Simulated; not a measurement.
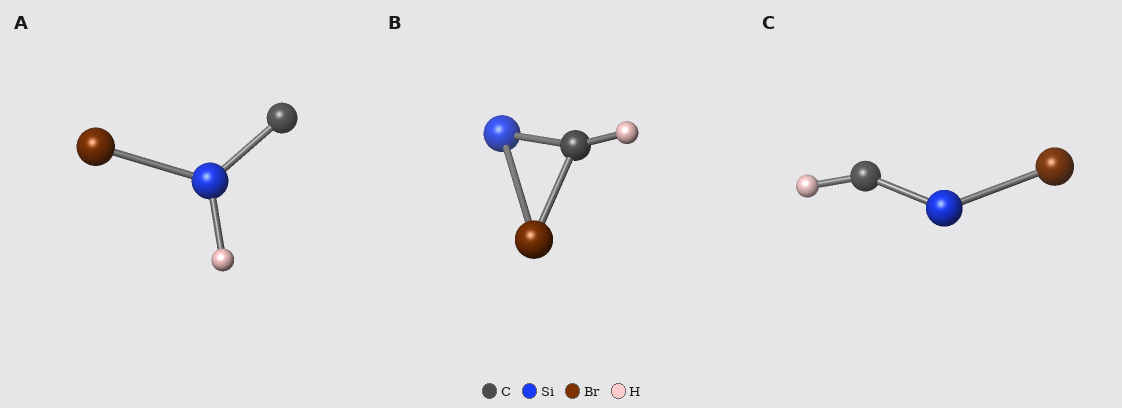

3 stationary structures of one formula. Geometries: PBE0-D4/def2-TZVP. Electronic energies: RHF-CCSD(T) (frozen core)/def2-TZVPP, without zero-point energy. No frequency run is at hand to confirm each as a minimum.

Question: Which is lowest in energy, and by how much?

Answer: B is lowest (Cs); C lies 0.333 eV above it (Cs), A lies 2.448 eV above it (Cs).

Time and hardware: 3 timed runs behind this (CCSD(T)/def2-TZVPP; inputs of 4 atoms) took 15 to 17 s of wall time each, on 2 threads of Arm Neoverse V2. The hosts were shared, so the times are rough. The program was a development build.
